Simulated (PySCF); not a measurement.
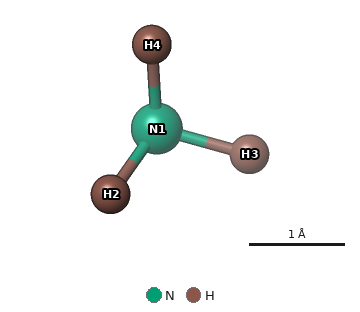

*The structure as given in the input (ball-and-stick view, seen at a tilt; atoms are numbered from 1 in the order of the input).*

Bond lengths as drawn: H–N 1.01 Å.

## Geometry relaxation of NH3

System: NH3.
Method: CCSD/6-311G*, RHF, sfX2C (PySCF 2.14.0).

The geometry comes from this level: GFN2-xTB. Figures and captions count atoms from 1; the log counts them from 0 in places.

## The input (input.py)
```python
from pyscf import gto, scf, cc
from pyscf.geomopt.geometric_solver import kernel as optimise

molecule = gto.M(
    atom='''
N
H 1 1.012578
H 1 1.012544 2 107.73131
H 1 1.012645 3 107.70714 2 115.91019
''',
    max_memory=1860,
    spin=0,
    verbose=3,
    basis='6-311g*',
)

mf = scf.RHF(molecule)
mf = mf.x2c()
mf.kernel()
mycc = cc.CCSD(mf, frozen=1)
mycc.kernel()
converged, mol_eq = optimise(mycc, maxsteps=100, convergence_set='GAU_TIGHT')
print('converged:', converged)
print(mol_eq.tostring())

mf.reset(mol_eq)
molecule = mol_eq
mf.kernel()
mycc = cc.CCSD(mf, frozen=1)
mycc.kernel()
e_final = mycc.e_tot
print('Final energy', e_final)
mf.analyze()
```

Machine: 1 thread of Arm Neoverse V1, 24 GiB of memory available, shared host.

Launch command:
```bash
OMP_NUM_THREADS=1 python input.py
```

## What the program printed
```
converged SCF energy = -56.2281140953203
E(CCSD) = -56.42261909687235  E_corr = -0.1945050015520222

#|     Arguments passed to driver run_optimizer():      |#
convergence_set           GAU_TIGHT
customengine              <pyscf.geomopt.geometric_solver.PySCFEngine object>
maxiter                   100
----------------------------------------------------------
Custom engine selected.
Bonds will be generated from interatomic distances less than 1.20 times sum of covalent radii
12 internal coordinates being used (instead of 12 Cartesians)
Internal coordinate system (atoms numbered from 1):
Distance 1-2
Distance 1-3
Distance 1-4
Angle 2-1-3
Angle 2-1-4
Angle 3-1-4
Translation-X 1-4
Translation-Y 1-4
Translation-Z 1-4
Rotation-A 1-4
Rotation-B 1-4
Rotation-C 1-4
<class 'geometric.internal.Distance'> : 3
<class 'geometric.internal.Angle'> : 3
<class 'geometric.internal.TranslationX'> : 1
<class 'geometric.internal.TranslationY'> : 1
<class 'geometric.internal.TranslationZ'> : 1
<class 'geometric.internal.RotationA'> : 1
<class 'geometric.internal.RotationB'> : 1
<class 'geometric.internal.RotationC'> : 1
> ===== Optimization Info: ====
> Job type: Energy minimization
> Maximum number of optimization cycles: 100
> Initial / maximum trust radius (Angstrom): 0.100 / 0.300
> Convergence Criteria:
> Will converge when all 5 criteria are reached:
>  |Delta-E| < 1.00e-06
>  RMS-Grad  < 1.00e-05
>  Max-Grad  < 1.50e-05
>  RMS-Disp  < 4.00e-05
>  Max-Disp  < 6.00e-05
> === End Optimization Info ===

Geometry optimization cycle 1
Cartesian coordinates (Angstrom)
 Atom        New coordinates             dX        dY        dZ
   N   0.000000   0.000000   0.000000    0.000000  0.000000  0.000000
   H   1.012578   0.000000   0.000000    0.000000  0.000000  0.000000
   H  -0.308374   0.000000   0.964443    0.000000  0.000000 -0.000000
   H  -0.307697  -0.867701  -0.421743    0.000000  0.000000  0.000000

WARN: Mole.unit (angstrom) is changed to Bohr

converged SCF energy = -56.22811409524
E(CCSD_Scanner) = -56.42261908933936  E_corr = -0.1945049940993944
--------------- CCSD_Scanner gradients ---------------
         x                y                z
0 N     0.0010720015    -0.0022357782     0.0015488432
1 H     0.0004212525     0.0009998201    -0.0006876799
2 H    -0.0007655847     0.0010238055     0.0001736755
3 H    -0.0007276694     0.0002121526    -0.0010348389
----------------------------------------------
cycle 1: E = -56.4226190893  dE = -56.4226  norm(grad) = 0.00367514
Step    0 : Gradient = 1.838e-03/2.923e-03 (rms/max) Energy = -56.4226190893
Hessian Eigenvalues: 5.00000e-02 5.00000e-02 5.00000e-02 ... 4.55325e-01 4.55436e-01 4.55492e-01

Geometry optimization cycle 2
Cartesian coordinates (Angstrom)
 Atom        New coordinates             dX        dY        dZ
   N  -0.003207   0.006919  -0.004477   -0.003207  0.006919 -0.004477
   H   1.008800  -0.003836   0.002596   -0.003778 -0.003836  0.002596
   H  -0.304769  -0.003913   0.961572    0.003605 -0.003913 -0.002871
   H  -0.304318  -0.866871  -0.416990    0.003380  0.000830  0.004753
converged SCF energy = -56.228204550293
E(CCSD_Scanner) = -56.42266566325623  E_corr = -0.1944611129632595
--------------- CCSD_Scanner gradients ---------------
         x                y                z
0 N     0.0004155431    -0.0009006221     0.0005772159
1 H    -0.0008637534     0.0000647592    -0.0000397083
2 H     0.0002271479     0.0000641259    -0.0008413252
3 H     0.0002210625     0.0007717370     0.0003038175
----------------------------------------------
cycle 2: E = -56.4226656633  dE = -4.65739e-05  norm(grad) = 0.00188921
Step    1 : Displace = 6.804e-03/8.843e-03 (rms/max) Trust = 1.000e-01 (=) Grad = 9.446e-04/1.148e-03 (rms/max) E (change) = -56.4226656633 (-4.657e-05) Quality = 1.027
Hessian Eigenvalues: 5.00000e-02 5.00000e-02 5.00000e-02 ... 4.55358e-01 4.55464e-01 5.15807e-01

Geometry optimization cycle 3
Cartesian coordinates (Angstrom)
 Atom        New coordinates             dX        dY        dZ
   N  -0.003669   0.007923  -0.005118   -0.000462  0.001005 -0.000641
   H   1.009319  -0.004053   0.002736    0.000519 -0.000218  0.000140
   H  -0.304797  -0.004128   0.962111   -0.000028 -0.000215  0.000539
   H  -0.304347  -0.867443  -0.417028   -0.000029 -0.000572 -0.000038
converged SCF energy = -56.2281371132935
E(CCSD_Scanner) = -56.42266863792073  E_corr = -0.19453152462723
--------------- CCSD_Scanner gradients ---------------
         x                y                z
0 N     0.0000415627    -0.0000967410     0.0000525692
1 H    -0.0000969623     0.0000049645     0.0000001406
2 H     0.0000286758     0.0000036896    -0.0000912720
3 H     0.0000267238     0.0000880869     0.0000385623
----------------------------------------------
cycle 3: E = -56.4226686379  dE = -2.97466e-06  norm(grad) = 0.00020592
Step    2 : Displace = 8.119e-04/1.278e-03 (rms/max) Trust = 1.414e-01 (+) Grad = 1.030e-04/1.177e-04 (rms/max) E (change) = -56.4226686379 (-2.975e-06) Quality = 1.097
Hessian Eigenvalues: 5.00000e-02 5.00000e-02 5.00000e-02 ... 4.55369e-01 4.55466e-01 4.68957e-01

Geometry optimization cycle 4
Cartesian coordinates (Angstrom)
 Atom        New coordinates             dX        dY        dZ
   N  -0.003712   0.008022  -0.005172   -0.000043  0.000099 -0.000054
   H   1.009397  -0.004069   0.002734    0.000077 -0.000016 -0.000002
   H  -0.304819  -0.004139   0.962188   -0.000022 -0.000011  0.000077
   H  -0.304359  -0.867515  -0.417050   -0.000012 -0.000072 -0.000022
converged SCF energy = -56.2281284749699
E(CCSD_Scanner) = -56.42266867928903  E_corr = -0.1945402043191386
--------------- CCSD_Scanner gradients ---------------
         x                y                z
0 N    -0.0000001126    -0.0000001862    -0.0000005423
1 H    -0.0000000374    -0.0000001677     0.0000000045
2 H    -0.0000000662    -0.0000000755     0.0000002611
3 H     0.0000002162     0.0000004294     0.0000002767
----------------------------------------------
cycle 4: E = -56.4226686793  dE = -4.13683e-08  norm(grad) = 8.70034e-07
Step    3 : Displace = 9.093e-05/1.202e-04 (rms/max) Trust = 2.000e-01 (+) Grad = 4.350e-07/5.843e-07 (rms/max) E (change) = -56.4226686793 (-4.137e-08) Quality = 1.184
Hessian Eigenvalues: 4.99999e-02 5.00000e-02 5.00000e-02 ... 4.55138e-01 4.55444e-01 4.68046e-01

Geometry optimization cycle 5
Cartesian coordinates (Angstrom)
 Atom        New coordinates             dX        dY        dZ
   N  -0.003712   0.008021  -0.005171   -0.000000 -0.000001  0.000000
   H   1.009397  -0.004067   0.002734   -0.000000  0.000002  0.000000
   H  -0.304819  -0.004139   0.962188   -0.000000 -0.000000 -0.000000
   H  -0.304359  -0.867515  -0.417050    0.000000 -0.000001 -0.000001
converged SCF energy = -56.2281284716852
E(CCSD_Scanner) = -56.4226686683807  E_corr = -0.1945401966954977
--------------- CCSD_Scanner gradients ---------------
         x                y                z
0 N     0.0000004556    -0.0000009404     0.0000005729
1 H    -0.0000003759     0.0000001902    -0.0000001012
2 H    -0.0000000214     0.0000002873    -0.0000004140
3 H    -0.0000000583     0.0000004628    -0.0000000578
----------------------------------------------
cycle 5: E = -56.4226686684  dE = 1.09083e-08  norm(grad) = 1.44333e-06
```

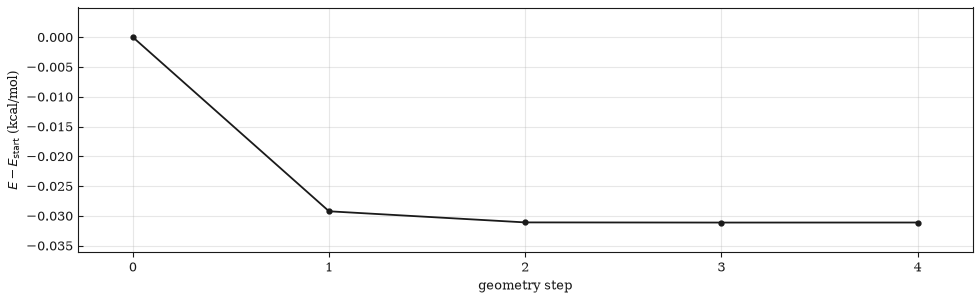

*Progress of the relaxation, step by step (steps are counted from 0).*

The atom that moves furthest after the best rigid fit is N1 (0.010 Å). Largest moves by element: N 0.010 Å, H 0.006 Å. Over 4 geometry steps the energy falls by 0.03 kcal/mol. The largest force component goes from 0.11 to under 0.0001 eV/Å. (Atoms are counted from 1 in the order of the input.)

```
Step    4 : Displace = 6.973e-07/9.270e-07 (rms/max) Trust = 2.828e-01 (+) Grad = 7.217e-07/1.192e-06 (rms/max) E (change) = -56.4226686684 (+1.091e-08) Quality = -13040.344
Hessian Eigenvalues: 4.99999e-02 5.00000e-02 5.00000e-02 ... 4.55138e-01 4.55444e-01 4.68046e-01
Converged! =D

converged: True
N          -0.00371161        0.00802098       -0.00517120
H           1.00939690       -0.00406705        0.00273403
H          -0.30481947       -0.00413946        0.96218796
H          -0.30435920       -0.86751548       -0.41705046
converged SCF energy = -56.2281284716847
E(CCSD) = -56.42266865707187  E_corr = -0.1945401853871984
Final energy -56.422668657071874
**** MO energy ****
MO #1   energy= -15.5368587214579  occ= 2
MO #2   energy= -1.13806895883555  occ= 2
MO #3   energy= -0.624605166305182 occ= 2
MO #4   energy= -0.624605097107834 occ= 2
MO #5   energy= -0.422503217095901 occ= 2
MO #6   energy= 0.154764595061131  occ= 0
MO #7   energy= 0.229205641523514  occ= 0
MO #8   energy= 0.229205658467889  occ= 0
MO #9   energy= 0.517128650368729  occ= 0
MO #10  energy= 0.517128702064635  occ= 0
MO #11  energy= 0.662096216773918  occ= 0
MO #12  energy= 0.829546163079144  occ= 0
MO #13  energy= 0.973146558777379  occ= 0
MO #14  energy= 0.973146569245202  occ= 0
MO #15  energy= 1.23201936689133   occ= 0
MO #16  energy= 2.14249425816854   occ= 0
MO #17  energy= 2.14249431229337   occ= 0
MO #18  energy= 2.23224022835965   occ= 0
MO #19  energy= 2.23224025480052   occ= 0
MO #20  energy= 2.30735260994928   occ= 0
MO #21  energy= 2.64280834980457   occ= 0
MO #22  energy= 3.23760869987464   occ= 0
MO #23  energy= 3.23760883718796   occ= 0
MO #24  energy= 4.20979428289052   occ= 0
MO #25  energy= 4.47865871009493   occ= 0
MO #26  energy= 4.4786588048666    occ= 0
MO #27  energy= 36.289277747487    occ= 0
 ** Mulliken atomic charges  **
charge of    0N =     -0.61961
charge of    1H =      0.20654
charge of    2H =      0.20654
charge of    3H =      0.20654
Dipole moment(X, Y, Z, Debye):  0.67830, -1.48370,  0.92899
```

## Trajectory as extended XYZ (Å, eV, eV/Å), 5 frames, from step=0 to step=4
```
4
Properties=species:S:1:pos:R:3:forces:R:3 step=0 energy=-1535.33768
N     0.0000    0.0000    0.0000   -0.0551   0.1150  -0.0796
H     1.0126    0.0000    0.0000   -0.0217  -0.0514   0.0354
H    -0.3084    0.0000    0.9644    0.0394  -0.0526  -0.0089
H    -0.3077   -0.8677   -0.4217    0.0374  -0.0109   0.0532
4
Properties=species:S:1:pos:R:3:forces:R:3 step=1 energy=-1535.33895
N    -0.0032    0.0069   -0.0045   -0.0214   0.0463  -0.0297
H     1.0088   -0.0038    0.0026    0.0444  -0.0033   0.0020
H    -0.3048   -0.0039    0.9616   -0.0117  -0.0033   0.0433
H    -0.3043   -0.8669   -0.4170   -0.0114  -0.0397  -0.0156
4
Properties=species:S:1:pos:R:3:forces:R:3 step=2 energy=-1535.33903
N    -0.0037    0.0079   -0.0051   -0.0021   0.0050  -0.0027
H     1.0093   -0.0041    0.0027    0.0050  -0.0003   0.0000
H    -0.3048   -0.0041    0.9621   -0.0015  -0.0002   0.0047
H    -0.3043   -0.8674   -0.4170   -0.0014  -0.0045  -0.0020
4
Properties=species:S:1:pos:R:3:forces:R:3 step=3 energy=-1535.33903
N    -0.0037    0.0080   -0.0052    0.0000   0.0000   0.0000
H     1.0094   -0.0041    0.0027    0.0000   0.0000   0.0000
H    -0.3048   -0.0041    0.9622    0.0000   0.0000   0.0000
H    -0.3044   -0.8675   -0.4170    0.0000   0.0000   0.0000
4
Properties=species:S:1:pos:R:3:forces:R:3 step=4 energy=-1535.33903
N    -0.0037    0.0080   -0.0052    0.0000   0.0000   0.0000
H     1.0094   -0.0041    0.0027    0.0000   0.0000   0.0000
H    -0.3048   -0.0041    0.9622    0.0000   0.0000   0.0000
H    -0.3044   -0.8675   -0.4170    0.0000   0.0000   0.0000
```

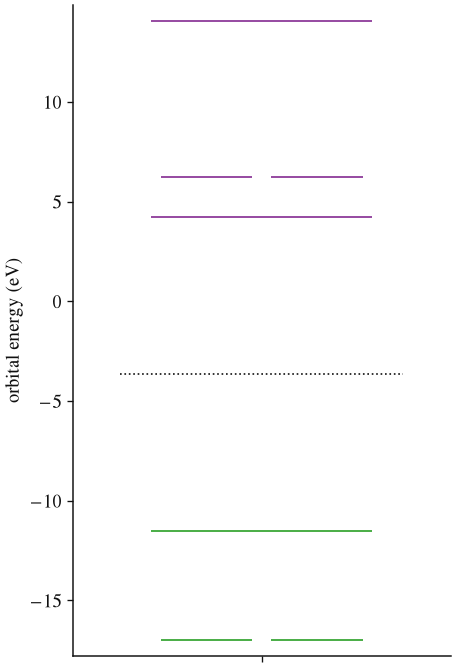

*Orbital energies near the frontier (SCF reference); the dotted line parts filled from empty levels, and levels within 0.02 eV of each other stand side by side.*

Highest filled −11.50 eV, lowest empty 4.21 eV, 15.71 eV apart.

## Summary

| quantity | value |
| --- | --- |
| outcome | converged |
| total energy | −56.422669 hartree |
| SCF energy | −56.228128 hartree |
| correlation energy | −0.194540 hartree |
| basis functions | 27 |
| T1 diagnostic | 0.006 |
| HOMO of the SCF reference | −11.50 eV |
| LUMO of the SCF reference | 4.21 eV |
| wall time | 3.9 s |
| peak memory | 0.14 GiB |
